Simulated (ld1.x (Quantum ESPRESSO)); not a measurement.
# Pseudopotential generation for Sr: PAW, PBE

Do these settings give a usable potential? It is generated, then checked for transferability, scattering, ghosts and hardness.

Program: ld1.x (Quantum ESPRESSO) 7.5. Reference atom: PBE, scalar-relativistic, spherical and spin-unpolarised. All values are calculated.

## Step 1: Starting point

The settings as typed:

* element: strontium (Sr, Z = 38)
* type: PAW
* frozen core: [Ar] 3d10
* valence charge: 10
* reference configuration: 4s2 4p6 4d0 5s0 5p0 (charge +2)
* partial waves: 4s (bound): rcut 1.80, rcutus 2.15 bohr; 5s (bound, empty): rcut 1.80, rcutus 2.15 bohr; 4p (bound): rcut 2.00, rcutus 2.10 bohr; 5p (bound, empty): rcut 2.00, rcutus 2.10 bohr; 4d (bound, empty): rcut 2.05, rcutus 2.20 bohr; 4d channel at 0.05 Ry: rcut 2.05, rcutus 2.20 bohr
* local potential: all-electron potential smoothed inside 1.70 bohr (lloc = -2)
* core correction: Bessel-smoothed model core inside 1.00 bohr
* augmentation charge: GAUSS, radius 1.80 bohr

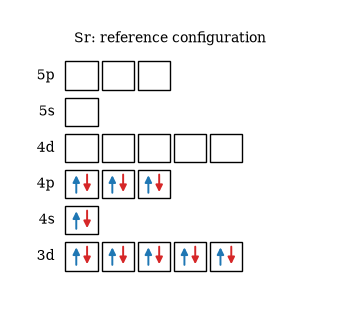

The outer shells as boxes. The arrows follow Hund's rule for the drawing; the calculation itself is spin-unpolarised.

## Step 2: Generating the potential

Input file Sr.in:

```
 &input
   title='Sr', zed=38., rel=1, dft='PBE', iswitch=3,
   config='[Kr] 4d0 5s0 5p0',
   nld=3, rlderiv=2.40, eminld=-6.0, emaxld=5.0, deld=0.02
 /
 &inputp
   pseudotype=3, lpaw=.true., tm=.true., lloc=-2, rcloc=1.70,
   nlcc=.true., new_core_ps=.true., rcore=1.00,
   which_augfun='GAUSS', rmatch_augfun=1.80,
   file_pseudopw='Sr.UPF', file_wfcaegen='ae.wfc', file_wfcncgen='nc.wfc', file_beta='beta', file_chi='chi', file_wfcusgen='us.wfc'
 /
6
4S  1  0   2.00   0.00  1.80  2.15  0.0
5S  2  0   0.00   0.00  1.80  2.15  0.0
4P  2  1   6.00   0.00  2.00  2.10  0.0
5P  3  1   0.00   0.00  2.00  2.10  0.0
4D  3  2   0.00   0.00  2.05  2.20  0.0
4D  3  2   0.00   0.05  2.05  2.20  0.0
 &test
   configts(1)='4s2 4p6 4d0 5s0 5p0'
 /
```

Command:

```sh
$ ld1.x < Sr.in > Sr.out
```

The output, Sr.out (without the banner and most projector matrices):

```text
     Program LD1 v.7.5
     --------------------------- All-electron run ----------------------------

     Sr
     scalar relativistic calculation

     atomic number is 38.00
     dft =PBE   lsd =0 sic =0 latt =0  beta=0.20 tr2=1.0E-14
     Exchange-correlation= PBE
                           (   1   4   3   4   0   0   0)
     mesh =1221 r(mesh) = 100.72700 a.u. xmin = -7.00 dx = 0.01250
     1 Ry =  13.60569312 eV, c = 137.03599908

     n l     nl                  e(Ry)          e(Ha)          e(eV)
     1 0     1S 1( 2.00)     -1172.4173      -586.2087    -15951.5504
     2 0     2S 1( 2.00)      -159.6482       -79.8241     -2172.1244
     2 1     2P 1( 6.00)      -141.9692       -70.9846     -1931.5899
     3 0     3S 1( 2.00)       -25.5658       -12.7829      -347.8402
     3 1     3P 1( 6.00)       -19.8602        -9.9301      -270.2119
     4 0     4S 1( 2.00)        -4.0222        -2.0111       -54.7242
     4 1     4P 1( 6.00)        -2.6839        -1.3420       -36.5166
     3 2     3D 1(10.00)       -10.4420        -5.2210      -142.0701
     4 2     4D 1( 0.00)        -0.9769        -0.4884       -13.2909
     5 0     5S 1( 0.00)        -0.9993        -0.4997       -13.5968
     5 1     5P 1( 0.00)        -0.7210        -0.3605        -9.8092

     final scf error:  3.1E-15 reached in  30 iterations

     Etot =   -6357.748724 Ry,   -3178.874362 Ha,  -86501.578090 eV

     Ekin =    6519.842702 Ry,    3259.921351 Ha,   88706.979009 eV
     Encl =  -15274.554186 Ry,   -7637.277093 Ha, -207820.896848 eV
     Eh   =    2606.208819 Ry,    1303.104410 Ha,   35459.277409 eV
     Exc  =    -209.246059 Ry,    -104.623029 Ha,   -2846.937659 eV

     normalization and overlap integrals

     s(1S/1S) =  1.000000  <r> =   0.0392  <r2> =    0.0021  r(max) =   0.0257
     s(2S/2S) =  1.000000  <r> =   0.1725  <r2> =    0.0351  r(max) =   0.1459
     s(2P/2P) =  1.000000  <r> =   0.1504  <r2> =    0.0277  r(max) =   0.1165
     s(3S/3S) =  1.000000  <r> =   0.4920  <r2> =    0.2779  r(max) =   0.4382
     s(3P/3P) =  1.000000  <r> =   0.4984  <r2> =    0.2900  r(max) =   0.4328
     s(4S/4S) =  1.000000  <r> =   1.3519  <r2> =    2.0749  r(max) =   1.1911
     s(4P/4P) =  1.000000  <r> =   1.5485  <r2> =    2.7523  r(max) =   1.3164
     s(3D/3D) =  1.000000  <r> =   0.4982  <r2> =    0.3026  r(max) =   0.3772
     s(4D/4D) =  1.000000  <r> =   2.4307  <r2> =    7.0035  r(max) =   1.8916
     s(5S/5S) =  1.000000  <r> =   3.4980  <r2> =   13.7111  r(max) =   3.1976
     s(5P/5P) =  1.000000  <r> =   4.1867  <r2> =   19.7274  r(max) =   3.7619

     ------------------------ End of All-electron run ------------------------

     --------------------- Generating PAW atomic setup --------------------

      Generating local potential from pseudized AE potential:
      Matching radius rcloc =   1.7000
      Enforcing V''(0)=0 (lloc=-2)

      Local pseudo, rcloc= 1.712 Estimated cut-off energy=    10.53 Ry

      Computing core charge for nlcc:

       r > 1.01 : true rho core
      Core charge pseudized with two Bessel functions
      Integrated core pseudo-charge :   9.36
      Wfc-us  4S rcutus= 2.143  Estimated cut-off energy=    11.84 Ry
      Wfc-us  5S rcutus= 2.143  Estimated cut-off energy=    24.09 Ry
      Wfc-us  4P rcutus= 2.091  Estimated cut-off energy=    18.86 Ry
      Wfc-us  5P rcutus= 2.091  Estimated cut-off energy=    32.73 Ry
      Wfc-us  4D rcutus= 2.198  Estimated cut-off energy=    23.28 Ry
      Wfc-us  4D rcutus= 2.198  Estimated cut-off energy=    26.93 Ry

     Required augmentation: GAUSS   radius:    1.800000
     Message from routine us2paw:
     GAUSS augmentation functions are ususally harder than BESSEL; use BESSEL instead unless you have discontinuity in local potential

     Estimated PAW energy = -258.896925 Ryd

     The PAW screened D coefficients
     3.55061     2.16187     0.00000     0.00000     0.00000     0.00000
     2.16187     1.08307     0.00000     0.00000     0.00000     0.00000
     0.00000     0.00000     0.24349     0.22698     0.00000     0.00000
     0.00000     0.00000     0.22698     0.07457     0.00000     0.00000
     0.00000     0.00000     0.00000     0.00000    -0.06264    -0.05996
     0.00000     0.00000     0.00000     0.00000    -0.05996    -0.04604

     The PAW descreened D coefficients (US)
    -0.01706    -0.39285     0.00000     0.00000     0.00000     0.00000
    -0.39285    -0.58563     0.00000     0.00000     0.00000     0.00000
     0.00000     0.00000    -0.07982    -0.24766     0.00000     0.00000
     0.00000     0.00000    -0.24766    -0.26790     0.00000     0.00000
     0.00000     0.00000     0.00000     0.00000     0.08950     0.12675
     0.00000     0.00000     0.00000     0.00000     0.12675     0.16095

     ------------------- End of pseudopotential generation -------------------

     [... the all-electron block is printed once more ...]


     Computing logarithmic derivative in   2.41375
     Computing logarithmic derivative in   2.41375
     Computing the partial wave expansion
     R is outside the sphere for l=    0 j= 0.00
     R is outside the sphere for l=    0 j= 0.00
     R is outside the sphere for l=    1 j= 0.00
     R is outside the sphere for l=    1 j= 0.00
     R is outside the sphere for l=    2 j= 0.00
     R is outside the sphere for l=    2 j= 0.00

     ---------------------- Testing the pseudopotential ----------------------

     Sr
     scalar relativistic calculation

     atomic number is 38.00   valence charge is 10.00
     dft = SLA  PW   PBX  PBC   lsd =0 sic =0 latt =0  beta=0.20 tr2=1.0E-14
     mesh =1221 r(mesh) = 100.72700 xmin = -7.00 dx = 0.01250

     n l     nl             e AE (Ry)        e PS (Ry)    De AE-PS (Ry)
     1 0     4S   1( 2.00)       -4.02216       -4.02215       -0.00000
     2 1     4P   1( 6.00)       -2.68392       -2.68392        0.00000
     3 2     4D   1( 0.00)       -0.97686       -0.97686       -0.00000
     2 0     5S   1( 0.00)       -0.99935       -0.99934       -0.00000
     3 1     5P   1( 0.00)       -0.72096       -0.72096       -0.00000

     eps = 8.6E-15  iter =  6

     Etot =   -6357.748724 Ry,   -3178.874362 Ha,  -86501.578090 eV
     Etotps =  -258.896928 Ry,    -129.448464 Ha,   -3522.472146 eV

     Ekin =      91.996656 Ry,      45.998328 Ha,    1251.678275 eV
     Encl =    -180.136429 Ry,     -90.068214 Ha,   -2450.880971 eV
     Ehrt =      38.488905 Ry,      19.244453 Ha,     523.668233 eV
     Ecxc =    -209.246060 Ry,    -104.623030 Ha,   -2846.937683 eV
     (Ecc =     -23.141802 Ry,     -11.570901 Ha,    -314.860259 eV)

     ---------------------- End of pseudopotential test ----------------------
```

It took 1.1 s on 1 thread of Neoverse-V1, shared host. (Generation and the later configuration tests together.)

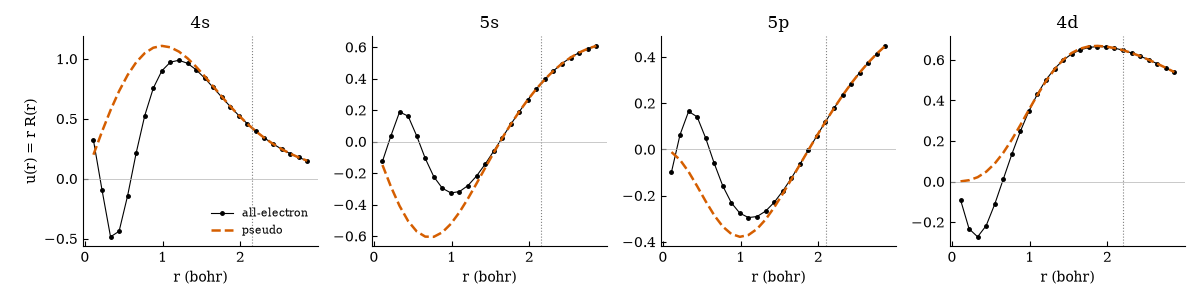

All-electron and pseudo partial waves (4s, 5s, 5p, 4d), with the matching radii dotted. The curves join 26 sampled radii, too few to resolve the innermost nodes.

## Step 3: Transferability test

Input file Sr.test.in:

```
 &input
   title='Sr', zed=38., rel=1, dft='PBE', iswitch=2,
   config='[Kr] 4d0 5s0 5p0'
 /
 &test
   file_pseudo='Sr.UPF', nconf=8,
   configts(1)='4s2 4p6 4d0 5s0 5p0',
   configts(2)='4s2 4p6 4d0 5s2 5p0',
   configts(3)='4s2 4p6 4d0 5s1 5p0',
   configts(4)='4s2 4p6 4d0 5s1.5 5p0',
   configts(5)='4s2 4p6 4d1 5s1 5p0',
   configts(6)='4s2 4p6 4d0 5s1 5p1',
   configts(7)='4s2 4p6 4d1 5s0 5p0',
   configts(8)='4s2 4p6 4d0 5s0 5p2'
 /
```

Command:

```sh
$ ld1.x < Sr.test.in > Sr.test.out
```

Sr.test.out, the pseudopotential blocks:

```text
     ---------------------- Testing the pseudopotential ----------------------

     Sr
     scalar relativistic calculation

     atomic number is 38.00   valence charge is 10.00
     dft =SLA  PW   PBX  PBC   lsd =0 sic =0 latt =0  beta=0.20 tr2=1.0E-14
     mesh =1221 r(mesh) = 100.72700 xmin = -7.00 dx = 0.01250

     n l     nl             e AE (Ry)        e PS (Ry)    De AE-PS (Ry)
     1 0     4S   1( 2.00)       -4.02216       -4.02215       -0.00000
     2 1     4P   1( 6.00)       -2.68392       -2.68392        0.00000
     3 2     4D   1( 0.00)       -0.97686       -0.97686       -0.00000
     2 0     5S   1( 0.00)       -0.99935       -0.99934       -0.00000
     3 1     5P   1( 0.00)       -0.72096       -0.72096       -0.00000

     eps = 8.5E-15  iter =  6

     Etot =   -6357.748724 Ry,   -3178.874362 Ha,  -86501.578090 eV
     Etotps =  -258.896928 Ry,    -129.448464 Ha,   -3522.472146 eV

     Ekin =      91.996656 Ry,      45.998328 Ha,    1251.678270 eV
     Encl =    -180.136428 Ry,     -90.068214 Ha,   -2450.880966 eV
     Ehrt =      38.488905 Ry,      19.244453 Ha,     523.668233 eV
     Ecxc =    -209.246060 Ry,    -104.623030 Ha,   -2846.937683 eV
     (Ecc =     -23.141802 Ry,     -11.570901 Ha,    -314.860259 eV)

     ---------------------- End of pseudopotential test ----------------------
```

7 tests gave no usable energy difference (4s2 4p6 4d0 5s2 5p0; 4s2 4p6 4d0 5s1 5p0; 4s2 4p6 4d0 5s1.5 5p0; 4s2 4p6 4d1 5s1 5p0; others); the test run stopped with "negative rho".

## Step 4: Does it scatter like the atom?

Taken from the files of the generation run. The phase is arctan(r·u′/u) with u = r·R, unwrapped, with energies in Ry. A pole is an energy at which the radial function vanishes at the test radius. The pseudo phase is shifted by a multiple of π to meet the all-electron one at the reference energy. Levels narrower than the energy grid can be missing from the poles. Left out: s, p, where the overlap operator is not positive , so their phases aren't trusted. The last column is the largest difference on the grid between −1 and +1 Ry.

| channel | radius (bohr) | reference (Ry) | poles AE | poles PS | window around the reference with phases within 0.05 rad (Ry) | largest difference near zero (rad) |
| --- | --- | --- | --- | --- | --- | --- |
| d | 2.41 | -0.98 | 0.42 | 0.42 | below 3.2 | 0.000 |

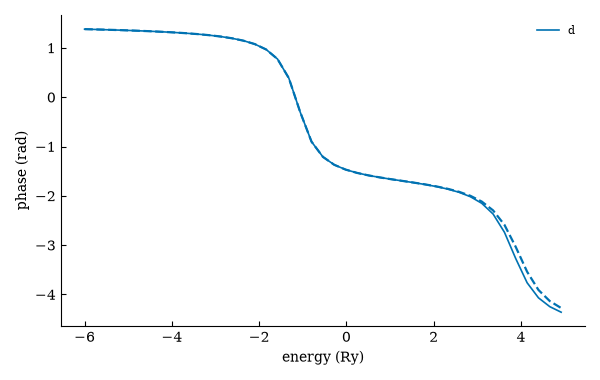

Phases by channel: all-electron solid, pseudo dashed.

## Step 5: Plane-wave convergence, by spherical Bessel functions

This step uses the generator's waves and projectors in a separate script. Basis: spherical Bessel functions vanishing at 20 bohr, q² up to the cutoff; potential fixed at the reference.

No cutoffs are read. The overlap operator is not positive in s, p (lowest eigenvalue -1.064), so the test is not defined there. The ghost test is not conclusive.

## Step 6: Summary of results

| quantity | value |
| --- | --- |
| cutoffs | not determined |
| bound ghosts | not determined |
| configuration tests | no usable energy difference |
| largest phase difference near zero energy, channels read | 0.000 rad |
| lowest eigenvalue of the overlap (Bessel basis) | -1.064 (p) |

What this shows: The overlap operator is not positive definite in s, p, so a plane-wave run would break down once the basis is large enough. The test run broke off, so later configurations gave nothing; no test gave an energy difference. No cutoffs are read. Ghosts could not be judged. Near zero energy the phases of the channels with partial waves that could be evaluated agree within 0.001 rad. All of this concerns the isolated atom, not yet a solid.
